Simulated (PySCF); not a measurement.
```xyz
19

O    -1.3731   -2.8581    0.2887
C    -1.9358   -1.7962    0.1664
C    -1.3613   -0.4567    0.0271
C    -2.2891    0.5662   -0.1025
C    -1.9971    1.9120   -0.2470
P    -0.4161    2.5823   -0.2939
C     0.5605    1.1153   -0.1143
C     1.9552    1.3230   -0.1134
C     2.8326    0.2816    0.0167
C     2.3338   -1.0177    0.1521
C     0.9839   -1.2507    0.1552
C     0.0488   -0.2029    0.0229
H    -3.0461   -1.7696    0.1501
H    -3.3367    0.2871   -0.0897
H    -2.8244    2.6045   -0.3384
H     2.3190    2.3362   -0.2191
H     3.8984    0.4562    0.0153
H     3.0200   -1.8454    0.2554
H     0.6178   -2.2580    0.2610
```

Geometry: GFN2-xTB.

Level of theory: PBE0/pcSseg-1, SCF density, gas phase, non-relativistic in PySCF 2.14.0.

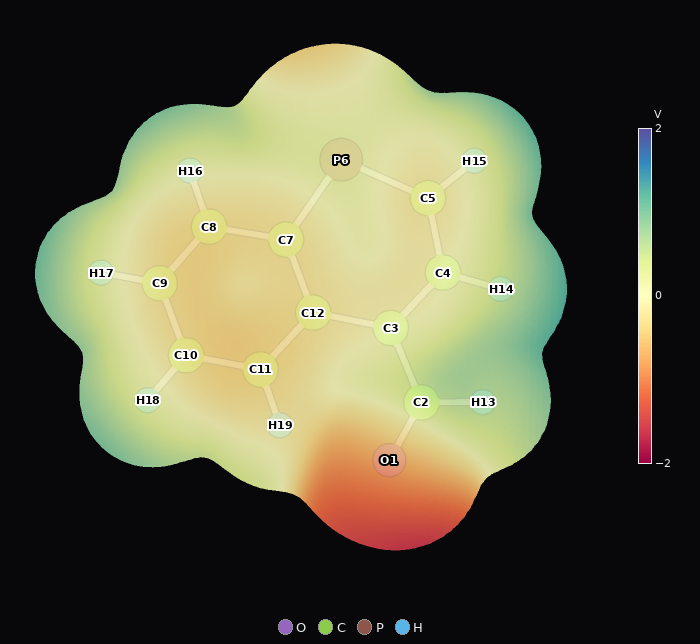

C$_{10}$H$_{7}$OP (SMILES O=Cc1ccpc2ccccc12). The electrostatic potential painted on the density surface at 0.002 e/bohr³, seen across its widest extent; red is negative and blue positive.

> Describe the electrostatic potential map.

The most negative region (about −1.6 V) lies over O1, the most positive (about +1.3 V) over H14 and H15. O1 is a likely acceptor of a hydrogen bond.

> How polar is the molecule by this calculation?

Its dipole moment is 1.87 D.

Run time: the PBE0/pcSseg-1 NMR shielding run behind this (19 atoms in its input) needed 77 s (wall time) on one thread of Arm Neoverse V2, with a peak memory of 1.1 GiB. The host was shared, so the time is rough.
